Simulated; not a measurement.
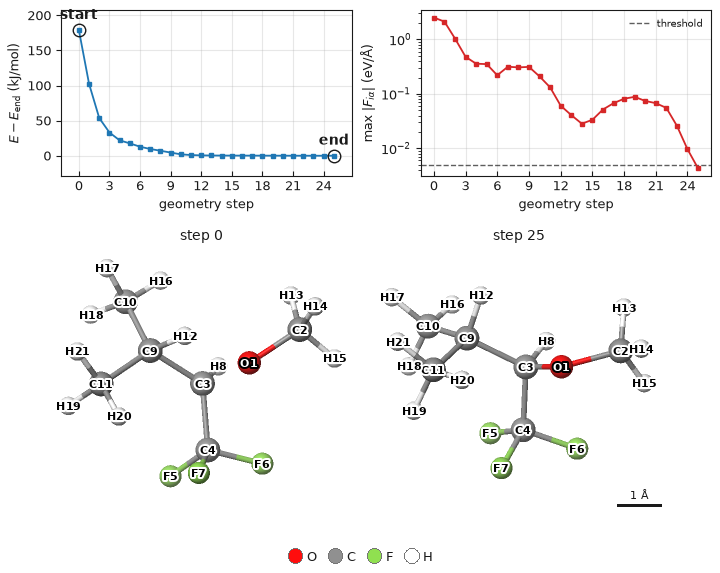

First and last geometry of a relaxation of C$_{6}$H$_{11}$F$_{3}$O (started from a transition state, displaced along its imaginary mode), with the history of the run. A ball-and-stick model, seen face on.

Method: RKS PBE0-D4/def2-TZVP. Set-up: force threshold 0.005 eV/Å; at most 200 steps.

Read the history and describe the run.

It converged. Over 25 geometry steps the energy falls by 179.0 kJ/mol. The largest force component goes from 2.5 to 0.0043 eV/Å. H17 moves most after the best rigid fit: 1.20 Å. Largest moves by element: H 1.20 Å, F 1.15 Å, C 0.72 Å, O 0.26 Å. Some distances before and after: O1–C3 1.623 → 1.402 Å, C3–C9 1.512 → 1.533 Å, C9–H12 1.076 → 1.097 Å, C2–H14 1.109 → 1.090 Å. Bond angles that change, for instance: C3–C9–H12 78.9° → 102.0°, C4–C3–C9 123.7° → 116.4°, C3–C9–C11 120.1° → 113.8°. Among other motions, groups turn about C3–C9 by about 50°. The run took about 80 s of wall time on a shared GPU.

Hardware used: one NVIDIA H100 GPU, with 4 threads (processor not recorded). The GPU was shared with other jobs. The program was a development build.
